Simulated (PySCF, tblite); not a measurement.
# Al2H4Br2: changes of charge

Aim: compute the changes of charge of Al2H4Br2 (`[AlH2-]1[Br+][AlH2-][Br+]1`).

Computed with tblite 0.8.0 and PySCF 2.14.0 and routines of our own; the level stands in each step. Atoms count from 0.

### Step 1. The starting structure

8 atoms, charge 0, multiplicity 1; geometry from: start built from the parent or by distance geometry.

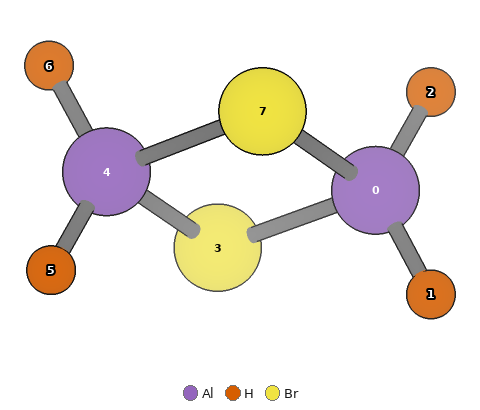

The starting geometry (aluminium purple, hydrogen orange, bromine yellow); sticks join atoms by distance alone.

### Step 2. Relaxing the molecule with GFN2-xTB

What the job is given:

```
{"job": {"kind": "relax", "xc": "GFN2-xTB", "basis": "xTB"}, "charge": 0, "multiplicity": 1}
Al    -0.812900    -0.501700     1.323000
H     -1.297000    -1.950700     1.298100
H     -1.028200     0.555600     2.419700
Br     1.536600    -0.467300     0.760800
Al     0.826100     0.491000    -1.317300
H      1.033100    -0.568900    -2.422500
H      1.287100     1.964600    -1.337300
Br    -1.526600     0.496300    -0.773700
```

Launch:

```bash
OMP_NUM_THREADS=1 python redox_run.py task.json out
```

This one command runs all jobs of the session in turn.

Output:

```text
step      E/eV     max force
  0    -340.84031    0.398
  1    -340.84442    0.279
  2    -340.84853    0.039
  3    -340.84864    0.030
  4    -340.84881    0.018
  5    -340.84885    0.021
  6    -340.84890    0.016
  7    -340.84892    0.016
  8    -340.84895    0.017
  9    -340.84898    0.021
 10    -340.84901    0.021
 11    -340.84904    0.013
 12    -340.84905    0.007
```

Along the way:

```
step  energy from step 0 (eV)  largest force (eV/Å)
   0                   0.0000                0.3981
   1                  -0.0041                0.2788
   2                  -0.0082                0.0387
   3                  -0.0083                0.0297
   4                  -0.0085                0.0185
   5                  -0.0085                0.0205
   6                  -0.0086                0.0157
   7                  -0.0086                0.0157
   8                  -0.0086                0.0169
   9                  -0.0087                0.0212
  10                  -0.0087                0.0214
  11                  -0.0087                0.0131
  12                  -0.0087                0.0072
```

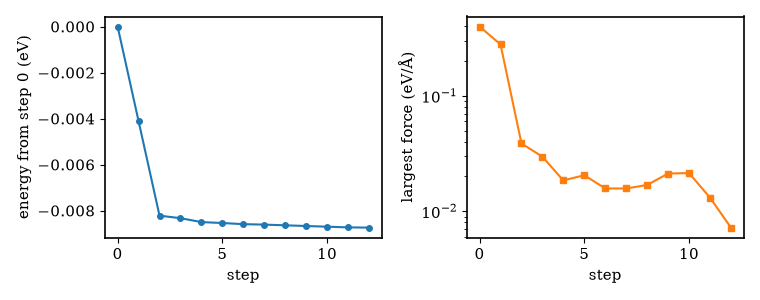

Energy and force, step by step.

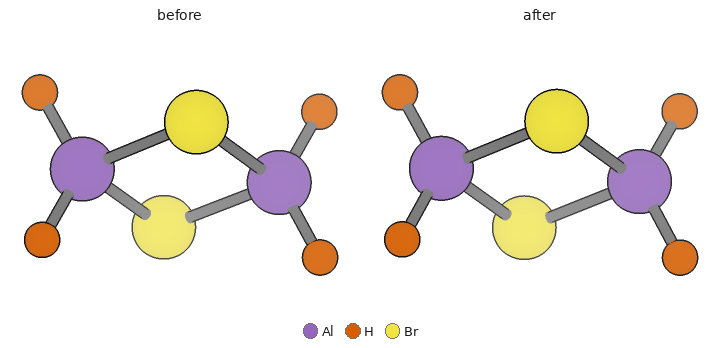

The geometry before (left) and after (right).

Close pairs (by a distance rule), those that changed most:

| bond | before (Å) | after (Å) | change (Å) |
| --- | --- | --- | --- |
| Br3–Al4 | 2.396 | 2.431 | +0.035 |
| Al4–Br7 | 2.415 | 2.431 | +0.016 |
| Al0–Br3 | 2.416 | 2.430 | +0.014 |
| Al4–H5 | 1.545 | 1.534 | -0.012 |
| Al4–H6 | 1.544 | 1.533 | -0.011 |
| Al0–H1 | 1.528 | 1.533 | +0.005 |
| Al0–H2 | 1.539 | 1.533 | -0.005 |
| Al0–Br7 | 2.429 | 2.431 | +0.002 |

The next job starts from the end point, and lists it.

### Step 3. Harmonic vibrations with GFN2-xTB

What the job is given:

```
{"job": {"kind": "ir", "xc": "GFN2-xTB", "basis": "xTB"}, "charge": 0, "multiplicity": 1}
Al    -0.822696    -0.494752     1.322784
H     -1.286092    -1.956203     1.303772
H     -1.030451     0.554564     2.421204
Br     1.543340    -0.480511     0.770609
Al     0.826810     0.499193    -1.335469
H      1.035737    -0.566205    -2.418525
H      1.290380     1.960849    -1.337454
Br    -1.538903     0.501890    -0.776052
```

Output:

```text
mode    cm-1     km/mol
  1      23.4      4.05
  2      94.6      0.00
  3     193.2      0.00
  4     271.8     40.05
  5     292.3      0.01
  6     307.5      6.24
  7     377.8      0.02
  8     396.2      0.02
  9     413.6      0.61
 10     418.1    115.23
 11     490.6      0.03
 12     657.3    996.52
 13     699.2    674.57
 14     723.2      0.05
 15    1831.9    129.32
 16    1833.4     40.83
 17    1856.7      2.90
 18    1865.8    561.52
ZPE 76.242  H(298)-E 100.131  G(298)-E -10.030 kJ/mol  S 369.48 J/(mol K)
```

Which atoms move in the most intense modes:

| cm⁻¹ | km/mol | atoms |
| --- | --- | --- |
| 272 | 40.0 | Al4 35 %, Al0 34 %, Br3 14 %, Br7 13 % |
| 308 | 6.2 | Al0 32 %, Al4 31 %, Br3 14 %, Br7 13 % |
| 418 | 115.2 | H6 22 %, H5 22 %, H1 22 %, H2 21 % |
| 657 | 996.5 | H5 22 %, H1 22 %, H6 22 %, H2 22 % |
| 699 | 674.6 | H1 24 %, H2 24 %, H5 24 %, H6 24 % |
| 1832 | 129.3 | H5 47 %, H6 44 % |
| 1833 | 40.8 | H1 46 %, H2 45 % |
| 1866 | 561.5 | H2 27 %, H1 27 %, H6 21 %, H5 20 % |

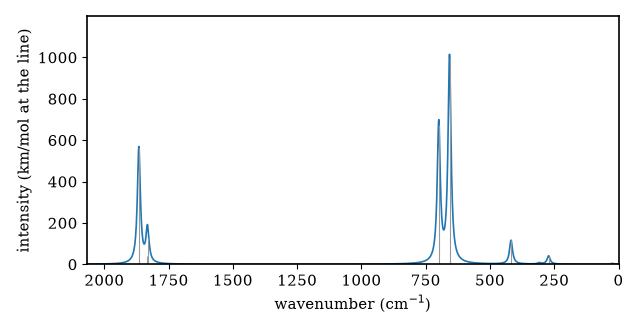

The infrared spectrum from these modes, unscaled. Lines are broadened to a width of 14 cm⁻¹ (Lorentzian).

### Step 4. Optimising the geometry at BP86-D3(BJ)/ma-def2-SVP

The job, as its differences from that of step 3:

```diff
@@ -1,2 +1,2 @@
-{"job": {"kind": "ir", "xc": "GFN2-xTB", "basis": "xTB"}, "charge": 0, "multiplicity": 1}
+{"job": {"xc": "BP86", "basis": "ma-def2-SVP", "d3": "d3bj", "grid": 1, "kind": "geom"}, "charge": 0, "multiplicity": 1}
 Al    -0.822696    -0.494752     1.322784
```

Output:

```text
step   0  E = -5635.52974079  max force = 0.014821
step   1  E = -5635.53507696  max force = 0.001628
step   2  E = -5635.53516227  max force = 0.000624
step   3  E = -5635.53514575  max force = 0.001903
step   4  E = -5635.53519943  max force = 0.001262
step   5  E = -5635.53523674  max force = 0.000418
step   6  E = -5635.53524521  max force = 0.000316
optimisation converged
```

Run time: 55 s. Hardware: 1 thread of Arm Neoverse V1, shared host; peak memory 0.45 GiB.

Relaxation path:

| step | energy from step 0 (eV) | largest force component (eV/Å) |
| --- | --- | --- |
| 0 | 0.0000 | 0.7621 |
| 1 | -0.1452 | 0.0837 |
| 2 | -0.1475 | 0.0321 |
| 3 | -0.1471 | 0.0979 |
| 4 | -0.1485 | 0.0649 |
| 5 | -0.1496 | 0.0215 |
| 6 | -0.1498 | 0.0162 |

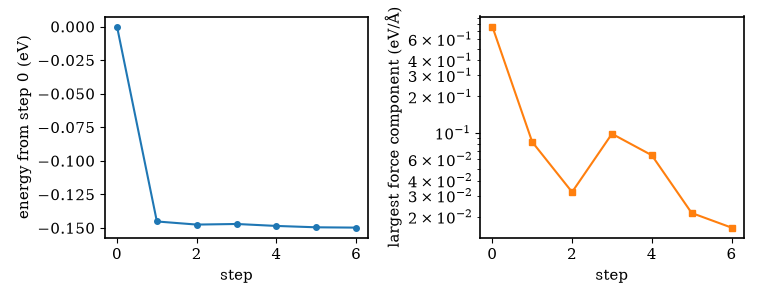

Energy and largest force along the relaxation.

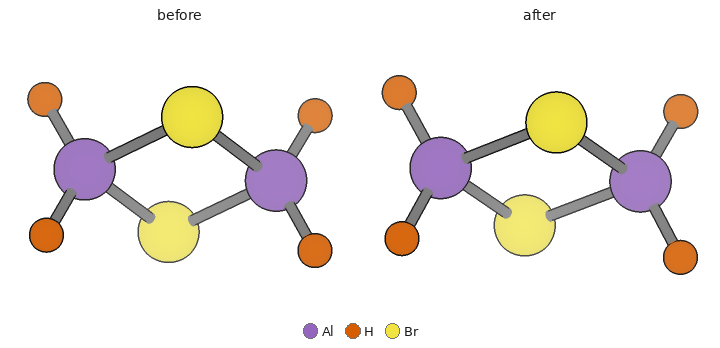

Before and after, at one scale.

Distances of close pairs at the start and the end, largest changes first:

```csv
bond,before (Å),after (Å),change (Å)
Al0–Br3,2.430,2.497,+0.067
Al4–Br7,2.431,2.497,+0.066
Br3–Al4,2.431,2.494,+0.063
Al0–Br7,2.431,2.494,+0.063
Al0–H2,1.533,1.586,+0.053
Al0–H1,1.533,1.586,+0.053
Al4–H6,1.533,1.586,+0.053
Al4–H5,1.534,1.586,+0.053
```

The next job starts from the end point, and lists it.

```
                         at the end point                value
  point group (found at 0.08 Å tolerance)                  D2h
rotational constants (GHz, main isotopes)  2.638, 0.966, 0.724
                        dipole moment (D)                 0.01
```

### Step 5. Single point (Al₂H₄Br₂): PBE0-D3(BJ)/ma-def2-SVP

Geometry: BP86-D3(BJ)/ma-def2-SVP.

What the job is given:

```
{"job": {"kind": "sp", "xc": "PBE0", "basis": "ma-def2-SVP", "d3": "d3bj", "grid": 2}, "charge": 0, "multiplicity": 1}
Al    -0.807846    -0.514231     1.422296
H     -1.181750    -2.054801     1.469529
H     -1.082045     0.599492     2.517803
Br     1.595891    -0.345108     0.769292
Al     0.812185     0.517669    -1.435183
H      1.073452    -0.615580    -2.513713
H      1.199084     2.054026    -1.507706
Br    -1.590784     0.377308    -0.771500
```

Output:

```text
coarse grid: 37256 points
cycle   1  E = -5634.0970236282  dE = -2.175e+00  |g| = 2.485e-01  |ddm| = 2.788e+00
cycle   2  E = -5634.1059419195  dE = -8.918e-03  |g| = 1.556e-01  |ddm| = 6.129e-01
cycle   3  E = -5634.1132973806  dE = -7.355e-03  |g| = 4.351e-02  |ddm| = 3.584e-01
cycle   4  E = -5634.1138946230  dE = -5.972e-04  |g| = 5.795e-03  |ddm| = 8.798e-02
cycle   5  E = -5634.1138982805  dE = -3.658e-06  |g| = 1.956e-03  |ddm| = 7.984e-03
final grid: 71416 points
cycle   6  E = -5634.1138587963  dE = -2.490e-07  |g| = 1.876e-03  |ddm| = 4.576e-03
cycle   7  E = -5634.1138588427  dE = -4.641e-08  |g| = 1.837e-03  |ddm| = 3.748e-03
cycle   8  E = -5634.1138592638  dE = -4.211e-07  |g| = 5.691e-05  |ddm| = 1.833e-03
cycle   9  E = -5634.1138592648  dE = -9.622e-10  |g| = 1.345e-05  |ddm| = 1.334e-04
converged SCF energy = -5634.1138592648
```

Run time: 4.6 s. Hardware: 1 thread of Arm Neoverse V1, shared host; peak memory 0.58 GiB.

### Step 6. Single point (Al₂H₄Br₂− (doublet)): PBE0-D3(BJ)/ma-def2-SVP

Geometry: BP86-D3(BJ)/ma-def2-SVP, that of another charge or spin state.

The job, as its differences from that of step 5:

```diff
@@ -1,2 +1,2 @@
-{"job": {"kind": "sp", "xc": "PBE0", "basis": "ma-def2-SVP", "d3": "d3bj", "grid": 2}, "charge": 0, "multiplicity": 1}
+{"job": {"kind": "sp", "xc": "PBE0", "basis": "ma-def2-SVP", "d3": "d3bj", "grid": 2}, "charge": -1, "multiplicity": 2}
 Al    -0.807846    -0.514231     1.422296
```

Output:

```text
final grid: 71416 points
cycle   1  E = -5634.1075231478  dE = -4.558e-03  |g| = 9.287e-02  |ddm| = 1.549e+00
cycle   2  E = -5634.1064690718  dE =  1.054e-03  |g| = 1.036e-01  |ddm| = 6.245e-01
cycle   3  E = -5634.1141179945  dE = -7.649e-03  |g| = 6.210e-03  |ddm| = 3.685e-01
cycle   4  E = -5634.1141407246  dE = -2.273e-05  |g| = 2.278e-03  |ddm| = 3.189e-02
cycle   5  E = -5634.1141427806  dE = -2.056e-06  |g| = 4.140e-04  |ddm| = 1.113e-02
cycle   6  E = -5634.1141431165  dE = -3.359e-07  |g| = 8.788e-05  |ddm| = 8.561e-03
cycle   7  E = -5634.1141431310  dE = -1.443e-08  |g| = 1.681e-05  |ddm| = 1.512e-03
cycle   8  E = -5634.1141431315  dE = -5.057e-10  |g| = 9.955e-06  |ddm| = 2.787e-04
converged SCF energy = -5634.1141431315
```

Run time: 7.6 s. Hardware: 1 thread of Arm Neoverse V1, shared host; peak memory 0.59 GiB.

### Step 7. Geometry optimisation with GFN2-xTB

This step treats Al₂H₄Br₂− (doublet), labelled `[Br][AlH-2][AlH3+][Br]` (the label fixes atoms and charge, not where charge and spin sit).

What the job is given:

```
{"job": {"kind": "relax", "xc": "GFN2-xTB", "basis": "xTB"}, "charge": -1, "multiplicity": 2}
Al    -0.791600    -0.520300     1.417000
H     -1.192500    -2.046100     1.446500
H     -1.064600     0.591900     2.521000
Br     1.593400    -0.330500     0.748700
Al     0.809000     0.513800    -1.423800
H      1.062500    -0.617300    -2.522500
H      1.199500     2.059900    -1.518700
Br    -1.579300     0.386300    -0.766500
```

Output:

```text
step      E/eV     max force
  0    -344.01648    0.466
  1    -344.02866    0.385
  2    -344.08035    0.380
  3    -344.09366    0.447
  4    -344.24229    1.374
  5    -344.29287    2.500
  6    -344.37300    1.727
  7    -344.50803    1.172
  8    -344.89552    1.697
  9    -345.20338    1.480
 10    -345.27890    1.453
 11    -345.45355    1.371
 12    -345.72140    1.070
 13    -345.77682    1.018
 14    -345.83532    1.017
 15    -345.89569    0.694
 16    -345.94757    0.462
 17    -345.95477    0.288
 18    -345.95923    0.204
 19    -345.96262    0.210
 20    -345.96556    0.243
 21    -345.97059    0.354
 22    -345.97858    0.418
 23    -345.98986    0.397
 24    -346.00365    0.398
 25    -346.01964    0.408
 26    -346.03923    0.462
 27    -346.06013    0.540
 28    -346.07989    0.573
 29    -346.11579    0.644
 30    -346.16054    0.462
 31    -346.16812    0.266
 32    -346.17183    0.228
 33    -346.17492    0.153
 34    -346.17727    0.103
 35    -346.17945    0.077
 36    -346.18027    0.077
 37    -346.18087    0.085
 38    -346.18188    0.091
 39    -346.18378    0.103
 40    -346.18667    0.122
 41    -346.18950    0.107
 42    -346.19110    0.109
 43    -346.19234    0.105
 44    -346.19466    0.117
 45    -346.19860    0.189
 46    -346.20385    0.217
 47    -346.20886    0.182
 48    -346.21217    0.167
 49    -346.21435    0.129
 50    -346.21615    0.105
 51    -346.21833    0.123
 52    -346.22058    0.224
 53    -346.22527    0.191
 54    -346.23584    0.253
 55    -346.24856    0.249
 56    -346.25406    0.280
 57    -346.24577    0.314
 58    -346.26518    0.209
 59    -346.26897    0.187
 60    -346.28585    0.245
 61    -346.29536    0.218
 62    -346.30750    0.160
 63    -346.31098    0.167
 64    -346.31505    0.164
 65    -346.31876    0.157
 66    -346.32343    0.130
 67    -346.32772    0.130
 68    -346.33290    0.157
 69    -346.33955    0.206
 70    -346.34360    0.129
 71    -346.34535    0.100
 72    -346.34707    0.125
 73    -346.35059    0.161
 74    -346.35625    0.200
 75    -346.36232    0.199
 76    -346.36709    0.157
 77    -346.37084    0.161
 78    -346.37462    0.156
 79    -346.38277    0.278
 80    -346.38927    0.528
 81    -346.39288    0.729
 82    -346.42639    0.294
 83    -346.44924    0.274
 84    -346.46739    0.142
 85    -346.47654    0.144
 86    -346.47732    0.132
 87    -346.47917    0.120
 88    -346.48117    0.082
 89    -346.48400    0.073
 90    -346.48721    0.114
 91    -346.49117    0.099
 92    -346.49422    0.069
 93    -346.49539    0.046
 94    -346.49583    0.032
 95    -346.49615    0.037
 96    -346.49650    0.053
 97    -346.49686    0.068
 98    -346.49747    0.094
 99    -346.49903    0.139
100    -346.49927    0.217
101    -346.50362    0.157
102    -346.50947    0.148
103    -346.52302    0.139
104    -346.52858    0.099
105    -346.53193    0.083
106    -346.53461    0.073
107    -346.53628    0.073
108    -346.53731    0.018
109    -346.53756    0.028
110    -346.53762    0.011
111    -346.53764    0.007
```

The steps of the relaxation: (not every step is listed)

| step | energy from step 0 (eV) | largest force (eV/Å) |
| --- | --- | --- |
| 0 | 0.0000 | 0.4657 |
| 1 | -0.0122 | 0.3854 |
| 2 | -0.0639 | 0.3801 |
| 3 | -0.0772 | 0.4474 |
| 4 | -0.2258 | 1.3743 |
| 5 | -0.2764 | 2.4999 |
| 6 | -0.3565 | 1.7269 |
| 7 | -0.4916 | 1.1718 |
| 8 | -0.8790 | 1.6973 |
| 17 | -1.9383 | 0.2882 |
| 26 | -2.0227 | 0.4624 |
| 35 | -2.1630 | 0.0768 |
| 44 | -2.1782 | 0.1170 |
| 53 | -2.2088 | 0.1910 |
| 62 | -2.2910 | 0.1596 |
| 71 | -2.3289 | 0.1005 |
| 80 | -2.3728 | 0.5282 |
| 89 | -2.4675 | 0.0734 |
| 98 | -2.4810 | 0.0936 |
| 106 | -2.5181 | 0.0729 |
| 107 | -2.5198 | 0.0732 |
| 108 | -2.5208 | 0.0183 |
| 109 | -2.5211 | 0.0280 |
| 110 | -2.5211 | 0.0109 |
| 111 | -2.5212 | 0.0068 |

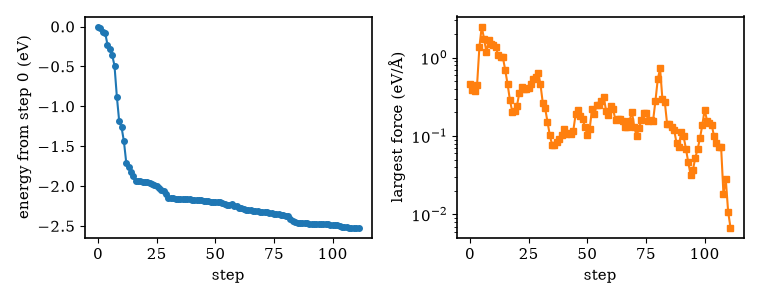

Energy and largest force along the relaxation.

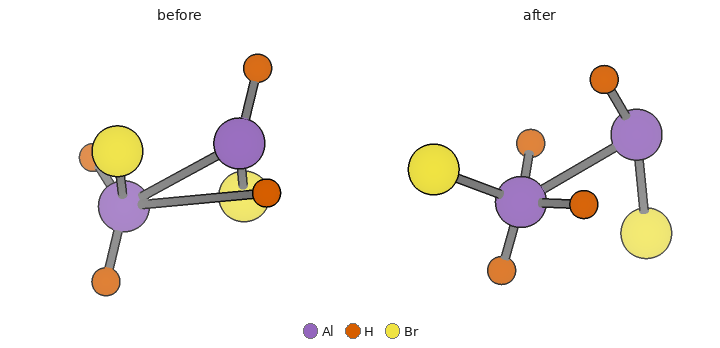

Before and after, at one scale.

Distances of close pairs at the start and the end, largest changes first:

```csv
bond,before (Å),after (Å),change (Å)
H1–Al4,4.336,1.659,-2.677
Al0–Br7,2.492,4.512,+2.020
Al0–H1,1.578,2.292,+0.714
Al0–Al4,3.421,2.754,-0.666
Br3–Al4,2.459,3.098,+0.638
Al4–Br7,2.480,2.286,-0.194
Al0–Br3,2.484,2.370,-0.114
Al4–H6,1.597,1.660,+0.062
```

The next job starts from the end point, and lists it.

### Step 8. Harmonic vibrations with GFN2-xTB

What the job is given:

```
{"job": {"kind": "ir", "xc": "GFN2-xTB", "basis": "xTB"}, "charge": -1, "multiplicity": 2}
Al     0.417847     0.148195     1.815291
H     -0.656242    -1.167754     0.276499
H     -1.041080     0.841103     1.926704
Br     2.305811    -0.891431     0.829071
Al    -0.153827    -0.078936    -0.869405
H      0.766746    -0.696066    -1.984717
H      0.465057     1.291768    -0.167338
Br    -2.068011     0.590720    -1.924416
```

Output:

```text
mode    cm-1     km/mol
  1      40.4      0.08
  2      74.9      1.20
  3      93.2      0.52
  4     193.5      6.15
  5     225.7      5.09
  6     302.6     31.60
  7     366.5     24.11
  8     396.2     66.53
  9     436.7     19.77
 10     649.0     77.99
 11     713.9     82.60
 12     718.5    364.60
 13     774.4    142.51
 14     818.1   1096.96
 15    1223.0    141.44
 16    1310.8    329.45
 17    1435.0    552.88
 18    1652.5    235.58
ZPE 68.336  H(298)-E 92.351  G(298)-E -24.965 kJ/mol  S 393.48 J/(mol K)
```

The strongest bands and the atoms that carry them (share of the mass-weighted mode):

```
cm⁻¹  km/mol                      atoms
 714    82.6           H6 50 %, H1 45 %
 718   364.6           H1 51 %, H6 44 %
 774   142.5  H5 36 %, H6 31 %, H1 28 %
 818  1097.0  H1 37 %, H6 37 %, H5 18 %
1223   141.4           H6 50 %, H1 46 %
1311   329.4           H1 51 %, H6 46 %
1435   552.9                    H2 96 %
1652   235.6                    H5 96 %
```

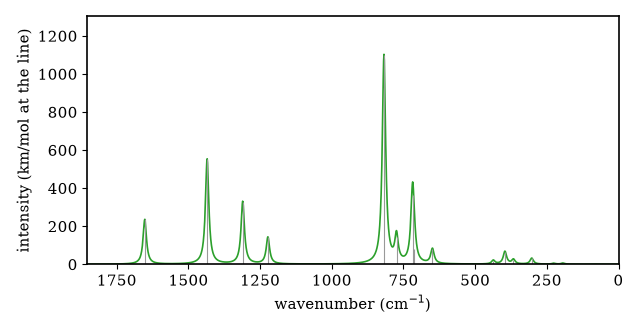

The infrared spectrum from these modes, unscaled. Lines are broadened to a width of 14 cm⁻¹ (Lorentzian).

[end of part 1 of 2]
